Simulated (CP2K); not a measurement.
# C2H3AlS (SMILES [SH][Al]1[CH]=[CH]1) at GFN1-xTB

What is the energy difference between two shapes of C2H3AlS at GFN1-xTB? Input form: an ASE script.

The calculation is run with CP2K 2026.2.

2 further runs of the same task are left out: 2 set aside as unsound or not needed.

**1. The system as given**

The species is C2H3AlS (7 atoms), meant as a singlet with charge 0. SMILES: `[SH][Al]1[CH]=[CH]1`. The shape comes from GFN2-xTB, which is rough for such elements, and wasn't checked as a minimum.

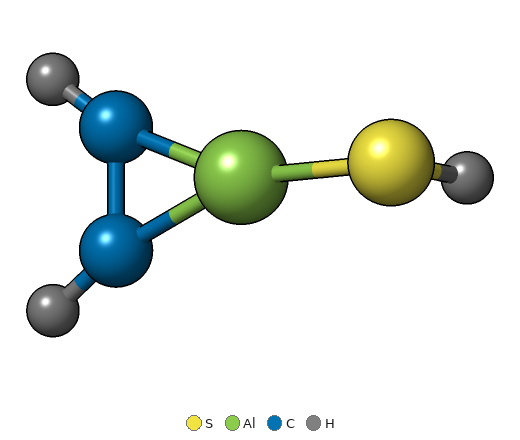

Viewed from a chosen angle; sulfur yellow, aluminium green, carbon blue, hydrogen grey.

**2. Energy and gradient at GFN1-xTB**

Input file molecule.xyz:

```xyz
7

S     -1.726650     1.699620    -1.506590
Al    -0.311670     0.469380    -0.364040
C      0.722220    -0.141900     1.132220
C      1.039020    -0.849050    -0.022920
H     -2.685850     0.794560    -1.276750
H      1.183970    -0.322460     2.104510
H      1.778950    -1.650150    -0.066430
```

Input file run.py:

```python
import numpy as np
from ase.io import read
from ase.calculators.cp2k import CP2K

atoms = read("molecule.xyz")
atoms.set_cell([12.5, 11.3, 11.6])
atoms.center()
template = """
&FORCE_EVAL
  METHOD QS
  &DFT
    # Quickstep
    &QS
      METHOD XTB
      EPS_DEFAULT 1.0E-10
      &XTB
        GFN_TYPE 1
        CHECK_ATOMIC_CHARGES F
      &END XTB
    &END QS
    &POISSON
      PERIODIC NONE
      POISSON_SOLVER ANALYTIC
    &END POISSON
    # self-consistent field
    &SCF
      SCF_GUESS ATOMIC
      EPS_SCF 1.0E-07
      MAX_SCF 100
      ADDED_MOS 4
      &DIAGONALIZATION
        ALGORITHM STANDARD
      &END DIAGONALIZATION
      &MIXING
        METHOD BROYDEN_MIXING
        ALPHA 0.4
        NBUFFER 8
      &END MIXING
      &SMEAR ON
        METHOD FERMI_DIRAC
        ELECTRONIC_TEMPERATURE [K] 300
      &END SMEAR
    &END SCF
    &PRINT
      &MOMENTS
        PERIODIC F
        REFERENCE COM
        MAX_MOMENT 1
      &END MOMENTS
      &MO ON
        ENERGIES T
        OCCUPATION_NUMBERS T
        NDIGITS 6
        &EACH
          QS_SCF 0
        &END EACH
        ADD_LAST NUMERIC
      &END MO
      &HIRSHFELD OFF
      &END HIRSHFELD
    &END PRINT
  &END DFT
  &SUBSYS
  &END SUBSYS
&END FORCE_EVAL
"""
calculator = CP2K(command="cp2k.psmp -s", label="mol", inp=template, basis_set=None, basis_set_file=None, potential_file=None, pseudo_potential=None, xc=None, cutoff=None, max_scf=None, charge=None, uks=False,
            force_eval_method=None, print_level="LOW", poisson_solver=None, stress_tensor=False)
atoms.calc = calculator
print("E / eV:", round(atoms.get_potential_energy(), 6))
forces = atoms.get_forces()
print(np.array2string(forces, precision=5, suppress_small=True))
print("largest force / (eV/A): %.4f" % np.linalg.norm(forces, axis=1).max())
```

The run is started by

```bash
$ OMP_NUM_THREADS=1 python run.py
```

Log:

```text
E / eV: -291.695493
[[ 0.33525 -0.63678  0.47452]
 [-0.34323  0.3877  -0.33015]
 [-0.51877  0.67128  0.43989]
 [-0.14286 -0.16838 -0.93555]
 [ 0.12886  0.17716 -0.0657 ]
 [ 0.29274 -0.26275  0.12882]
 [ 0.24802 -0.16824  0.28818]]
largest force / (eV/A): 0.9613
```

mol.out, cut to the lines that bear on the results:

```text
CP2K| version string:                                       CP2K version 2026.2
[...]
 GLOBAL| Method name                                                        CP2K
[...]
 GLOBAL| Run type                                                   ENERGY_FORCE
[...]
 *** WARNING in qs_kind_types.F:2330 :: Information provided in the input ***
 *** file regarding BASIS for KIND <S> will be ignored!                   ***
 *** WARNING in qs_kind_types.F:2330 :: Information provided in the input ***
 *** file regarding BASIS for KIND <Al> will be ignored!                  ***
 *** WARNING in qs_kind_types.F:2330 :: Information provided in the input ***
 *** file regarding BASIS for KIND <C> will be ignored!                   ***
 *** WARNING in qs_kind_types.F:2330 :: Information provided in the input ***
 *** file regarding BASIS for KIND <H> will be ignored!                   ***
[...]
  *** SCF run converged in    61 steps ***
[...]
 ENERGY| Total FORCE_EVAL ( QS ) energy [hartree]            -10.719612584663977
[...]
```

Run time: 1.7 s. Hardware: 1 thread of Arm Neoverse N1, shared host; peak memory 0.15 GiB.

**3. The distorted shape**

Input file molecule.xyz:

```xyz
7

S     -1.736330     1.708031    -1.477246
Al    -0.295089     0.468615    -0.334056
C      0.725221    -0.115226     1.139379
C      1.059558    -0.906667    -0.021548
H     -2.682386     0.768909    -1.282201
H      1.159561    -0.339957     2.111553
H      1.776421    -1.650053    -0.068257
```

Input file calc.py:

```python
import numpy as np
from ase.io import read
from ase.calculators.cp2k import CP2K

atoms = read("molecule.xyz")
atoms.set_cell([12.5, 11.4, 11.6])
atoms.center()
template = """
&FORCE_EVAL
  METHOD QUICKSTEP
  &DFT
    CHARGE 0
    MULTIPLICITY 1
    &QS
      METHOD XTB
      EPS_DEFAULT 1.0E-10
      &XTB
        GFN_TYPE 1
        CHECK_ATOMIC_CHARGES F
      &END XTB
    &END QS
    &POISSON
      PERIODIC NONE
      POISSON_SOLVER ANALYTIC
    &END POISSON
    &SCF
      SCF_GUESS ATOMIC
      EPS_SCF 1.0E-07
      MAX_SCF 100
      ADDED_MOS 4
      &DIAGONALIZATION
        ALGORITHM STANDARD
      &END DIAGONALIZATION
      &MIXING
        METHOD BROYDEN_MIXING
        ALPHA 0.4
        NBUFFER 8
      &END MIXING
      &SMEAR ON
        METHOD FERMI_DIRAC
        ELECTRONIC_TEMPERATURE [K] 300
      &END SMEAR
    &END SCF
    &PRINT
      &MOMENTS
        PERIODIC F
        REFERENCE COM
        MAX_MOMENT 1
      &END MOMENTS
      &MO ON
        ENERGIES T
        OCCUPATION_NUMBERS T
        NDIGITS 6
        &EACH
          QS_SCF 0
        &END EACH
        ADD_LAST NUMERIC
      &END MO
      &HIRSHFELD OFF
      &END HIRSHFELD
    &END PRINT
  &END DFT
  &SUBSYS
  &END SUBSYS
&END FORCE_EVAL
"""
calculator = CP2K(command="cp2k.psmp -s", label="job", inp=template, basis_set=None, basis_set_file=None, potential_file=None, pseudo_potential=None, xc=None, cutoff=None, max_scf=None, charge=None, uks=False,
            force_eval_method=None, print_level="LOW", poisson_solver=None, stress_tensor=False)
atoms.calc = calculator
e = atoms.get_potential_energy()
f = atoms.get_forces()
print(f"energy = {e:.6f} eV")
print("forces (eV/angstrom):")
for s, v in zip(atoms.get_chemical_symbols(), f):
    print(f"{s:2s} {v[0]:10.5f} {v[1]:10.5f} {v[2]:10.5f}")
```

The run is started by

```bash
$ OMP_NUM_THREADS=1 python calc.py
```

Log:

```text
energy = -291.555945 eV
forces (eV/angstrom):
S     0.37764   -0.89727    0.60455
Al   -0.44130    0.33287   -0.75258
C     0.31684   -1.03701   -0.71972
C    -2.34262    2.97111    0.33165
H     0.25498    0.30205   -0.08558
H     0.29288   -0.00444    0.24070
H     1.54158   -1.66733    0.38099
```

job.out, cut to the lines that bear on the results:

```text
CP2K| version string:                                       CP2K version 2026.2
[...]
 GLOBAL| Method name                                                        CP2K
[...]
 GLOBAL| Run type                                                   ENERGY_FORCE
[...]
 *** WARNING in qs_kind_types.F:2330 :: Information provided in the input ***
 *** file regarding BASIS for KIND <S> will be ignored!                   ***
 *** WARNING in qs_kind_types.F:2330 :: Information provided in the input ***
 *** file regarding BASIS for KIND <Al> will be ignored!                  ***
 *** WARNING in qs_kind_types.F:2330 :: Information provided in the input ***
 *** file regarding BASIS for KIND <C> will be ignored!                   ***
 *** WARNING in qs_kind_types.F:2330 :: Information provided in the input ***
 *** file regarding BASIS for KIND <H> will be ignored!                   ***
[...]
  *** SCF run converged in    63 steps ***
[...]
 ENERGY| Total FORCE_EVAL ( QS ) energy [hartree]            -10.714484297830884
[...]
```

Wall time 1.7 s (1 thread of Arm Neoverse N1, shared host); peak memory 0.15 GiB.

**4. Summary of results**

Level: GFN1-xTB.

| quantity | value |
| --- | --- |
| first shape: total energy | -10.71961 Eh |
| first shape: dipole moment (from atomic charges alone) | 2.47 D |
| first shape: HOMO energy | -9.59 eV |
| first shape: LUMO energy | -7.60 eV |
| first shape: HOMO–LUMO gap | 1.99 eV |
| first shape: dispersion energy | -5.51 kJ/mol |
| distorted shape: total energy | -10.71448 Eh |
| distorted shape: dipole moment (from atomic charges alone) | 2.25 D |
| distorted shape: HOMO energy | -9.76 eV |
| distorted shape: LUMO energy | -7.62 eV |
| distorted shape: HOMO–LUMO gap | 2.14 eV |
| distorted shape: dispersion energy | -5.50 kJ/mol |
| energy change with the atoms displaced | 0.140 eV |

What this shows: With the atoms displaced the energy rises by 0.14 eV (3.2 kcal/mol). The first shape isn't relaxed at this level, so the change isn't measured from a minimum. The dipole (first shape) comes from point charges on the atoms alone, without atomic dipoles, so it is partial. The dipole (distorted shape) comes from point charges on the atoms alone, without atomic dipoles, so it is partial.
